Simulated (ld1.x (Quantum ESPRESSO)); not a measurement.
# Zinc: generating and testing a PAW potential

Task: generate the file, and judge it by its errors in other configurations, its logarithmic derivatives, its ghosts and its cutoff.

Method: ld1.x (Quantum ESPRESSO) 7.5, PBE, scalar-relativistic.

## Step 1: Settings

The settings as typed:

```
element                 : zinc (Zn, Z = 30)
type                    : PAW
frozen core             : [Ne]
valence charge          : 20
reference configuration : 3s2 3p6 3d10 4s2 4p0
partial waves           : 3s (bound): rcut 0.90, rcutus 1.10 bohr; 4s (bound): rcut 0.90, rcutus 1.10 bohr; 3p (bound): rcut 1.00, rcutus 1.10 bohr; 4p (bound, empty): rcut 1.00, rcutus 1.10 bohr; 3d (bound): rcut 0.95, rcutus 1.10 bohr; 3d channel at 0.2 Ry: rcut 0.95, rcutus 1.10 bohr
local potential         : all-electron potential smoothed inside 1.00 bohr (lloc = -2)
core correction         : a·sin(br)/r model core inside 0.70 bohr
augmentation charge     : PSQ, inside the norm-conserving radii
```

The nodes and maxima of the atom's own shells, from an earlier all-electron run, set the scale for the radii.

All-electron outer shells of the reference configuration (PBE, scalar-relativistic, ld1.x):

```csv
shell,level (eV),outermost node (bohr),outermost maximum (bohr)
2s,-1158.33,0.07,0.19
2p,-1004.03,–,0.15
3s,-129.23,0.28,0.59
3p,-83.40,0.25,0.59
3d,-10.14,–,0.57
4s,-5.98,0.85,2.09
4p,-1.12,0.92,3.08
```

## Step 2: The generation run

Zn.in reads:

```
 &input
   title='Zn', zed=30., rel=1, dft='PBE', iswitch=3,
   config='[Ar] 3d10 4s2 4p0',
   nld=3, rlderiv=1.20, eminld=-11.0, emaxld=5.0, deld=0.04
 /
 &inputp
   pseudotype=3, lpaw=.true., tm=.true., lloc=-2, rcloc=1.00,
   nlcc=.true., rcore=0.70,
   which_augfun='PSQ', rmatch_augfun_nc=.true.,
   file_pseudopw='Zn.UPF', file_wfcaegen='ae.wfc', file_wfcncgen='nc.wfc', file_beta='beta', file_chi='chi', file_wfcusgen='us.wfc'
 /
6
3S  1  0   2.00   0.00  0.90  1.10  0.0
4S  2  0   2.00   0.00  0.90  1.10  0.0
3P  2  1   6.00   0.00  1.00  1.10  0.0
4P  3  1   0.00   0.00  1.00  1.10  0.0
3D  3  2  10.00   0.00  0.95  1.10  0.0
3D  3  2   0.00   0.20  0.95  1.10  0.0
 &test
   configts(1)='3s2 3p6 3d10 4s2 4p0'
 /
```

Command:

```console
$ ld1.x < Zn.in > Zn.out
```

Output in Zn.out (without the banner and most projector matrices):

```text
     Program LD1 v.7.5
     --------------------------- All-electron run ----------------------------

     Zn
     scalar relativistic calculation

     atomic number is 30.00
     dft =PBE   lsd =0 sic =0 latt =0  beta=0.20 tr2=1.0E-14
     Exchange-correlation= PBE
                           (   1   4   3   4   0   0   0)
     mesh =1201 r(mesh) =  99.36527 a.u. xmin = -7.00 dx = 0.01250
     1 Ry =  13.60569312 eV, c = 137.03599908

     n l     nl                  e(Ry)          e(Ha)          e(eV)
     1 0     1S 1( 2.00)      -700.1289      -350.0645     -9525.7391
     2 0     2S 1( 2.00)       -85.1358       -42.5679     -1158.3320
     2 1     2P 1( 6.00)       -73.7947       -36.8974     -1004.0284
     3 0     3S 1( 2.00)        -9.4984        -4.7492      -129.2320
     3 1     3P 1( 6.00)        -6.1299        -3.0650       -83.4022
     3 2     3D 1(10.00)        -0.7453        -0.3726       -10.1401
     4 0     4S 1( 2.00)        -0.4394        -0.2197        -5.9784
     4 1     4P 1( 0.00)        -0.0820        -0.0410        -1.1157

     final scf error:  2.0E-15 reached in  27 iterations

     Etot =   -3592.040867 Ry,   -1796.020433 Ha,  -48872.205716 eV

     Ekin =    3649.231452 Ry,    1824.615726 Ha,   49650.323265 eV
     Encl =   -8655.752198 Ry,   -4327.876099 Ha, -117767.508157 eV
     Eh   =    1557.506062 Ry,     778.753031 Ha,   21190.949512 eV
     Exc  =    -143.026182 Ry,     -71.513091 Ha,   -1945.970336 eV

     normalization and overlap integrals

     s(1S/1S) =  1.000000  <r> =   0.0503  <r2> =    0.0034  r(max) =   0.0329
     s(2S/2S) =  1.000000  <r> =   0.2262  <r2> =    0.0604  r(max) =   0.1894
     s(2P/2P) =  1.000000  <r> =   0.1983  <r2> =    0.0482  r(max) =   0.1513
     s(3S/3S) =  1.000000  <r> =   0.6810  <r2> =    0.5360  r(max) =   0.5908
     s(3P/3P) =  1.000000  <r> =   0.7133  <r2> =    0.6015  r(max) =   0.5908
     s(3D/3D) =  1.000000  <r> =   0.9115  <r2> =    1.1324  r(max) =   0.5691
     s(4S/4S) =  1.000000  <r> =   2.6547  <r2> =    8.2934  r(max) =   2.0882
     s(4P/4P) =  1.000000  <r> =   4.3426  <r2> =   23.2889  r(max) =   3.0765

     ------------------------ End of All-electron run ------------------------

     --------------------- Generating PAW atomic setup --------------------

      Generating local potential from pseudized AE potential:
      Matching radius rcloc =   1.0000
      Enforcing V''(0)=0 (lloc=-2)

      Local pseudo, rcloc= 0.999 Estimated cut-off energy=    31.91 Ry

      Computing core charge for nlcc:

       r > 0.70 : true rho core
       r < 0.70 : rho core = a sin(br)/r    a=   0.25  b=   4.11

      Integrated core pseudo-charge :   0.05
      Wfc-us  3S rcutus= 1.104  Estimated cut-off energy=    44.16 Ry
      Wfc-us  4S rcutus= 1.104  Estimated cut-off energy=    89.51 Ry
      Wfc-us  3P rcutus= 1.104  Estimated cut-off energy=    68.43 Ry
      Wfc-us  4P rcutus= 1.104  Estimated cut-off energy=   124.72 Ry
      Wfc-us  3D rcutus= 1.104  Estimated cut-off energy=    94.71 Ry
      Wfc-us  3D rcutus= 1.104  Estimated cut-off energy=   101.63 Ry

     Required augmentation: PSQ   radius:    1.100000

     Q pseudized with Bessel functions
     Expected ecutrho=     480.6892 due to l1=  2   l2=  2

     Estimated PAW energy = -549.860730 Ryd

     The PAW screened D coefficients
     1.31496     1.18309     0.00000     0.00000     0.00000     0.00000
     1.18309     0.20670     0.00000     0.00000     0.00000     0.00000
     0.00000     0.00000    -4.91691    -0.60123     0.00000     0.00000
     0.00000     0.00000    -0.60123    -0.21294     0.00000     0.00000
     0.00000     0.00000     0.00000     0.00000    -3.21055    -1.87591
     0.00000     0.00000     0.00000     0.00000    -1.87591    -1.08751

     The PAW descreened D coefficients (US)
    -3.10694    -1.55765     0.00000     0.00000     0.00000     0.00000
    -1.55765    -1.09411     0.00000     0.00000     0.00000     0.00000
     0.00000     0.00000    -1.32805    -0.82131     0.00000     0.00000
     0.00000     0.00000    -0.82131    -0.42433     0.00000     0.00000
     0.00000     0.00000     0.00000     0.00000     1.76577     1.37671
     0.00000     0.00000     0.00000     0.00000     1.37671     1.00515

     ------------------- End of pseudopotential generation -------------------

     [... the all-electron block is printed once more ...]


     Computing logarithmic derivative in   1.19730
     Computing logarithmic derivative in   1.19730
     Computing the partial wave expansion
     R is outside the sphere for l=    0 j= 0.00
     R is outside the sphere for l=    0 j= 0.00
     R is outside the sphere for l=    1 j= 0.00
     R is outside the sphere for l=    1 j= 0.00
     R is outside the sphere for l=    2 j= 0.00
     R is outside the sphere for l=    2 j= 0.00

     ---------------------- Testing the pseudopotential ----------------------

     Zn
     scalar relativistic calculation

     atomic number is 30.00   valence charge is 20.00
     dft = SLA  PW   PBX  PBC   lsd =0 sic =0 latt =0  beta=0.20 tr2=1.0E-14
     mesh =1201 r(mesh) =  99.36527 xmin = -7.00 dx = 0.01250

     n l     nl             e AE (Ry)        e PS (Ry)    De AE-PS (Ry)
     1 0     3S   1( 2.00)       -9.49837       -9.49832       -0.00005
     2 1     3P   1( 6.00)       -6.12995       -6.12991       -0.00004
     3 2     3D   1(10.00)       -0.74529       -0.74526       -0.00003
     2 0     4S   1( 2.00)       -0.43941       -0.43940       -0.00001
     3 1     4P   1( 0.00)       -0.08200       -0.08200       -0.00001

     eps = 8.7E-15  iter =  8

     Etot =   -3592.040867 Ry,   -1796.020433 Ha,  -48872.205716 eV
     Etotps =  -549.860765 Ry,    -274.930383 Ha,   -7481.236835 eV

     Ekin =     502.495746 Ry,     251.247873 Ha,    6836.802919 eV
     Encl =   -1311.985936 Ry,    -655.992968 Ha,  -17850.478026 eV
     Ehrt =     402.655740 Ry,     201.327870 Ha,    5478.410439 eV
     Ecxc =    -143.026316 Ry,     -71.513158 Ha,   -1945.972167 eV
     (Ecc =      -0.031713 Ry,      -0.015857 Ha,      -0.431480 eV)

     ---------------------- End of pseudopotential test ----------------------
```

Run time: 2.4 s. Hardware: 1 thread of Neoverse-N1, shared host. (Generation and the later configuration tests together.)

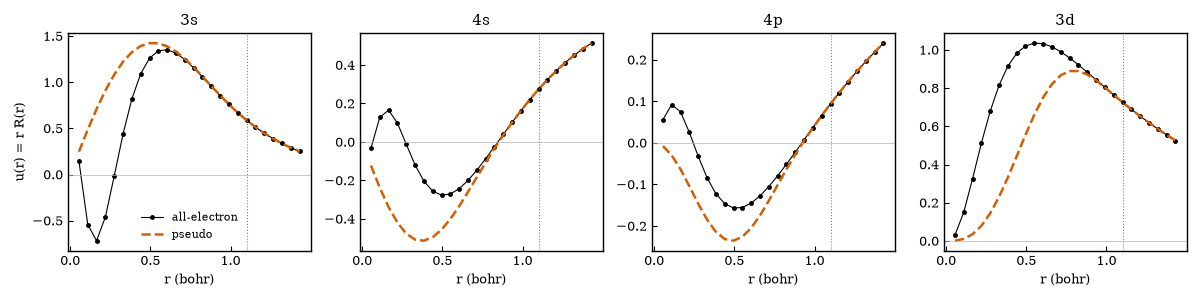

Bound waves of the atom and their pseudo partners (3s, 4s, 4p, 3d), with the matching radii dotted. The curves join 26 sampled radii, too few to resolve the innermost nodes.

## Step 3: Transferability test

Zn.test.in reads:

```
 &input
   title='Zn', zed=30., rel=1, dft='PBE', iswitch=2,
   config='[Ar] 3d10 4s2 4p0'
 /
 &test
   file_pseudo='Zn.UPF', nconf=8,
   configts(1)='3s2 3p6 3d10 4s2 4p0',
   configts(2)='3s2 3p6 3d10 4s1 4p0',
   configts(3)='3s2 3p6 3d10 4s0 4p0',
   configts(4)='3s2 3p6 3d9 4s0 4p0',
   configts(5)='3s2 3p6 3d8 4s0 4p0',
   configts(6)='3s2 3p6 3d9 4s2 4p0',
   configts(7)='3s2 3p6 3d10 4s0 4p2',
   configts(8)='3s1 3p6 3d10 4s2 4p0'
 /
```

Command:

```console
$ ld1.x < Zn.test.in > Zn.test.out
```

Zn.test.out, the pseudopotential blocks:

```text
     ---------------------- Testing the pseudopotential ----------------------

     Zn
     scalar relativistic calculation

     atomic number is 30.00   valence charge is 20.00
     dft =SLA  PW   PBX  PBC   lsd =0 sic =0 latt =0  beta=0.20 tr2=1.0E-14
     mesh =1201 r(mesh) =  99.36527 xmin = -7.00 dx = 0.01250

     n l     nl             e AE (Ry)        e PS (Ry)    De AE-PS (Ry)
     1 0     3S   1( 2.00)       -9.49837       -9.49832       -0.00005
     2 1     3P   1( 6.00)       -6.12995       -6.12991       -0.00004
     3 2     3D   1(10.00)       -0.74529       -0.74526       -0.00003
     2 0     4S   1( 2.00)       -0.43941       -0.43940       -0.00001
     3 1     4P   1( 0.00)       -0.08200       -0.08200       -0.00001

     eps = 8.7E-15  iter =  8

     Etot =   -3592.040867 Ry,   -1796.020433 Ha,  -48872.205716 eV
     Etotps =  -549.860765 Ry,    -274.930383 Ha,   -7481.236835 eV

     Ekin =     502.495746 Ry,     251.247873 Ha,    6836.802919 eV
     Encl =   -1311.985936 Ry,    -655.992968 Ha,  -17850.478026 eV
     Ehrt =     402.655740 Ry,     201.327870 Ha,    5478.410439 eV
     Ecxc =    -143.026316 Ry,     -71.513158 Ha,   -1945.972167 eV
     (Ecc =      -0.031713 Ry,      -0.015857 Ha,      -0.431480 eV)

     ---------------------- End of pseudopotential test ----------------------

     ---------------------- Testing the pseudopotential ----------------------

     Zn
     [...]
     n l     nl             e AE (Ry)        e PS (Ry)    De AE-PS (Ry)
     1 0     3S   1( 2.00)      -10.20896      -10.20893       -0.00003
     2 1     3P   1( 6.00)       -6.84159       -6.84157       -0.00002
     3 2     3D   1(10.00)       -1.45234       -1.45232       -0.00002
     2 0     4S   1( 1.00)       -1.02881       -1.02879       -0.00001
     3 1     4P   1( 0.00)       -0.57164       -0.57163       -0.00001

     eps = 1.5E-15  iter =  9

     Etot =   -3591.314101 Ry,   -1795.657050 Ha,  -48862.317563 eV
     Etotps =  -549.133941 Ry,    -274.566970 Ha,   -7471.347879 eV
     dEtot_ae =       0.726766 Ry
     dEtot_ps =       0.726825 Ry,   Delta E=      -0.000059 Ry

     [...]
     ---------------------- End of pseudopotential test ----------------------

     ---------------------- Testing the pseudopotential ----------------------

     Zn
     [...]
     n l     nl             e AE (Ry)        e PS (Ry)    De AE-PS (Ry)
     1 0     3S   1( 2.00)      -11.03312      -11.03317        0.00006
     2 1     3P   1( 6.00)       -7.66650       -7.66657        0.00007
     3 2     3D   1(10.00)       -2.26787       -2.26791        0.00004
     2 0     4S   1( 0.00)       -1.69262       -1.69263        0.00001
     3 1     4P   1( 0.00)       -1.15083       -1.15083        0.00001

     eps = 5.6E-15  iter =  9

     Etot =   -3589.958585 Ry,   -1794.979293 Ha,  -48843.874834 eV
     Etotps =  -547.778291 Ry,    -273.889145 Ha,   -7452.903322 eV
     dEtot_ae =       2.082281 Ry
     dEtot_ps =       2.082475 Ry,   Delta E=      -0.000193 Ry

     [...]
     ---------------------- End of pseudopotential test ----------------------

     ---------------------- Testing the pseudopotential ----------------------

     Zn
     [...]
     n l     nl             e AE (Ry)        e PS (Ry)    De AE-PS (Ry)
     1 0     3S   1( 2.00)      -12.57409      -12.57386       -0.00023
     2 1     3P   1( 6.00)       -9.19206       -9.19188       -0.00019
     3 2     3D   1( 9.00)       -3.72772       -3.72750       -0.00022
     2 0     4S   1( 0.00)       -2.61361       -2.61376        0.00015
     3 1     4P   1( 0.00)       -1.95828       -1.95829        0.00001

     eps = 1.2E-15  iter =  9

     Etot =   -3586.979404 Ry,   -1793.489702 Ha,  -48803.341013 eV
     Etotps =  -544.798921 Ry,    -272.399461 Ha,   -7412.366939 eV
     dEtot_ae =       5.061462 Ry
     dEtot_ps =       5.061844 Ry,   Delta E=      -0.000382 Ry

     [...]
     ---------------------- End of pseudopotential test ----------------------

     ---------------------- Testing the pseudopotential ----------------------

     Zn
     [...]
     n l     nl             e AE (Ry)        e PS (Ry)    De AE-PS (Ry)
     1 0     3S   1( 2.00)      -14.31628      -14.31577       -0.00051
     2 1     3P   1( 6.00)      -10.91508      -10.91465       -0.00043
     3 2     3D   1( 8.00)       -5.39104       -5.39058       -0.00047
     2 0     4S   1( 0.00)       -3.64200       -3.64268        0.00068
     3 1     4P   1( 0.00)       -2.88474       -2.88479        0.00005

     eps = 1.5E-16  iter = 11

     Etot =   -3582.436132 Ry,   -1791.218066 Ha,  -48741.526649 eV
     Etotps =  -540.255601 Ry,    -270.127801 Ha,   -7350.551916 eV
     dEtot_ae =       9.604734 Ry
     dEtot_ps =       9.605164 Ry,   Delta E=      -0.000430 Ry

     [...]
     ---------------------- End of pseudopotential test ----------------------

     ---------------------- Testing the pseudopotential ----------------------

     Zn
     [...]
     n l     nl             e AE (Ry)        e PS (Ry)    De AE-PS (Ry)
     1 0     3S   1( 2.00)      -10.75763      -10.75709       -0.00055
     2 1     3P   1( 6.00)       -7.37658       -7.37605       -0.00053
     3 2     3D   1( 9.00)       -1.93404       -1.93361       -0.00043
     2 0     4S   1( 2.00)       -1.16804       -1.16801       -0.00003
     3 1     4P   1( 0.00)       -0.65977       -0.65971       -0.00005

     eps = 4.8E-15  iter = 11

     Etot =   -3590.725187 Ry,   -1795.362593 Ha,  -48854.304978 eV
     Etotps =  -548.545144 Ry,    -274.272572 Ha,   -7463.336897 eV
     dEtot_ae =       1.315680 Ry
     dEtot_ps =       1.315621 Ry,   Delta E=       0.000059 Ry

     [...]
     ---------------------- End of pseudopotential test ----------------------

     ---------------------- Testing the pseudopotential ----------------------

     Zn
     [...]
     n l     nl             e AE (Ry)        e PS (Ry)    De AE-PS (Ry)
     1 0     3S   1( 2.00)       -9.80112       -9.80112        0.00000
     2 1     3P   1( 6.00)       -6.43349       -6.43350        0.00000
     3 2     3D   1(10.00)       -1.04121       -1.04122        0.00002
     2 0     4S   1( 0.00)       -0.62419       -0.62418       -0.00001
     3 1     4P   1( 2.00)       -0.21038       -0.21037       -0.00001

     eps = 1.7E-15  iter = 18

     Etot =   -3591.264871 Ry,   -1795.632436 Ha,  -48861.647761 eV
     Etotps =  -549.084709 Ry,    -274.542354 Ha,   -7470.678048 eV
     dEtot_ae =       0.775995 Ry
     dEtot_ps =       0.776057 Ry,   Delta E=      -0.000061 Ry

     [...]
     ---------------------- End of pseudopotential test ----------------------

     ---------------------- Testing the pseudopotential ----------------------

     Zn
     [...]
     n l     nl             e AE (Ry)        e PS (Ry)    De AE-PS (Ry)
     1 0     3S   1( 1.00)      -10.84800      -10.84793       -0.00007
     2 1     3P   1( 6.00)       -7.46566       -7.46577        0.00011
     3 2     3D   1(10.00)       -2.00586       -2.00533       -0.00053
     2 0     4S   1( 2.00)       -1.17466       -1.17465       -0.00001
     3 1     4P   1( 0.00)       -0.66209       -0.66206       -0.00004

     eps = 1.4E-15  iter = 11

     Etot =   -3581.894532 Ry,   -1790.947266 Ha,  -48734.157799 eV
     Etotps =  -539.711973 Ry,    -269.855986 Ha,   -7343.155473 eV
     dEtot_ae =      10.146335 Ry
     dEtot_ps =      10.148793 Ry,   Delta E=      -0.002458 Ry

     [...]
     ---------------------- End of pseudopotential test ----------------------
```

Excitation and ionisation energies from 3s2 3p6 3d10 4s2 4p0, with the error of the potential.

| valence configuration | charge | ΔE all-electron (eV) | error AE − PS (meV) |
| --- | --- | --- | --- |
| 3s2 3p6 3d10 4s1 4p0 | +1 | 9.888 | -0.8 |
| 3s2 3p6 3d10 4s0 4p0 | +2 | 28.331 | -2.6 |
| 3s2 3p6 3d9 4s0 4p0 | +3 | 68.865 | -5.2 |
| 3s2 3p6 3d8 4s0 4p0 | +4 | 130.679 | -5.9 |
| 3s2 3p6 3d9 4s2 4p0 | +1 | 17.901 | +0.8 |
| 3s2 3p6 3d10 4s0 4p2 | 0 | 10.558 | -0.8 |
| 3s1 3p6 3d10 4s2 4p0 | +1 | 138.048 | -33 |

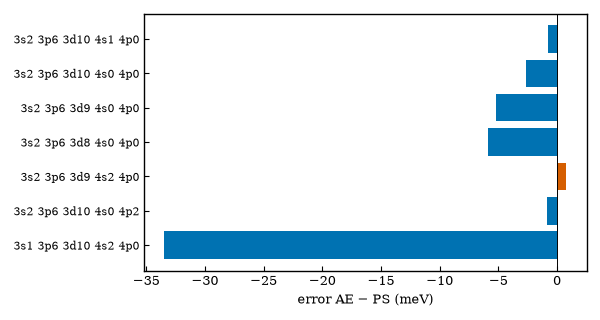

Error of the potential in each test configuration.

## Step 4: Does it scatter like the atom?

Taken from the files of the generation run. The phase is arctan(r·u′/u) with u = r·R, unwrapped, with energies in Ry. A pole is an energy at which the radial function vanishes at the test radius. The pseudo phase is shifted by a multiple of π to meet the all-electron one at the reference energy. Levels narrower than the energy grid can be missing from the poles. The last column is the largest difference on the grid between −1 and +1 Ry.

```tsv
channel	radius (bohr)	reference (Ry)	poles AE	poles PS	window around the reference with phases within 0.05 rad (Ry)	largest difference near zero (rad)
s	1.20	-0.44	-8.18	-8.19	the whole range	0.000
p	1.20	-0.08	-4.52	-4.52	the whole range	0.000
d	1.20	-0.75	1.33	1.33	the whole range	0.000
```

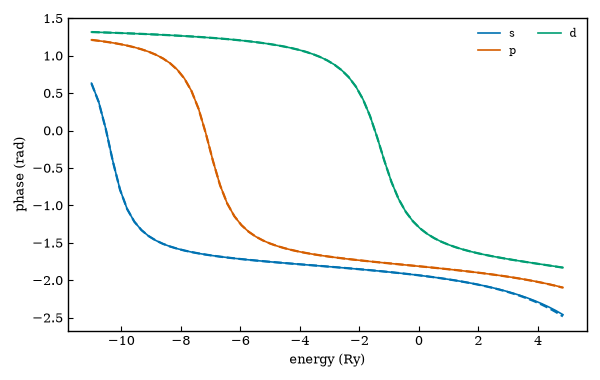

All-electron (solid) and pseudo (dashed) phases against energy.

## Step 5: Plane-wave convergence, by spherical Bessel functions

This step uses the generator's waves and projectors in a separate script. Basis: spherical Bessel functions vanishing at 20 bohr, q² up to the cutoff; potential fixed at the reference.

All-electron valence levels (Ry): 3s -9.4984, 4s -0.4394, 3p -6.1300, 4p -0.0820, 3d -0.7453. The lowest levels of each channel (Ry) by cutoff; the last column sums, over occupied levels, occupation times the distance from the level at 400 Ry. A positive value at high cutoff is not a bound level.

| cutoff (Ry) | s #1 | s #2 | p #1 | p #2 | d #1 | f #1 | Σ f·Δε (mRy) |
| --- | --- | --- | --- | --- | --- | --- | --- |
| 8 | -7.5049 | -0.2571 | -2.2057 | -0.0065 | 0.0655 | 0.1145 | 36028.5 |
| 18 | -9.1584 | -0.3675 | -4.8746 | -0.0422 | 0.0652 | 0.1145 | 16484.3 |
| 30 | -9.4428 | -0.4033 | -5.8516 | -0.0606 | 0.0648 | 0.1145 | 9977.7 |
| 50 | -9.4982 | -0.4306 | -6.1082 | -0.0709 | -0.3501 | 0.1145 | 4123.4 |
| 70 | -9.4985 | -0.4387 | -6.1294 | -0.0770 | -0.7245 | 0.1145 | 235.8 |
| 110 | -9.4991 | -0.4397 | -6.1307 | -0.0819 | -0.7455 | 0.1145 | 15.1 |
| 140 | -9.4992 | -0.4398 | -6.1309 | -0.0820 | -0.7465 | 0.1145 | 3.2 |
| 160 | -9.4992 | -0.4398 | -6.1309 | -0.0820 | -0.7466 | 0.1145 | 1.8 |
| 200 | -9.4992 | -0.4398 | -6.1310 | -0.0820 | -0.7467 | 0.1145 | 0.8 |
| 260 | -9.4992 | -0.4398 | -6.1310 | -0.0820 | -0.7467 | 0.1145 | 0.3 |
| 400 | -9.4992 | -0.4398 | -6.1310 | -0.0820 | -0.7468 | 0.1145 | 0.0 |

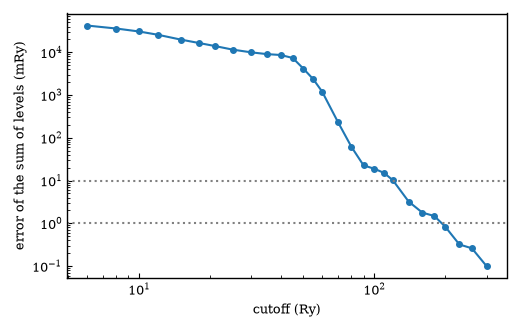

Occupation-weighted error of the valence levels against the cutoff; the dotted lines mark 10 and 1 mRy.

The sum stays within 10 mRy from 140 Ry and within 1 mRy from 200 Ry. The sum leaves out empty levels, which can need more. Ghost test: no level below the all-electron spectrum of its channel (s, p, d, f tested).

## Step 6: What came out

| quantity | value |
| --- | --- |
| cutoffs for 10 and 1 mRy, occupied levels | 140 Ry and 200 Ry |
| bound ghosts | none found |
| largest test error (AE − PS) | -33 meV, for 3s1 3p6 3d10 4s2 4p0 |
| largest phase difference near zero energy, channels read | 0.000 rad |
| lowest eigenvalue of the overlap (Bessel basis) | 0.129 (s) |
| density cutoff estimated by the generator | 481 Ry |

**Reading.** By total energies transferability is fair: the largest error is 33 meV on 138.0 eV, for 3s1 3p6 3d10 4s2 4p0. That test lies far up in energy; among those under 40 eV, nearer to bonding, the largest error is 2.6 meV. It counts as very hard, with 140 Ry needed at the looser tolerance. The Bessel-basis test finds no level below the valence levels. Near zero energy the phases of the channels with partial waves agree within 0.001 rad.
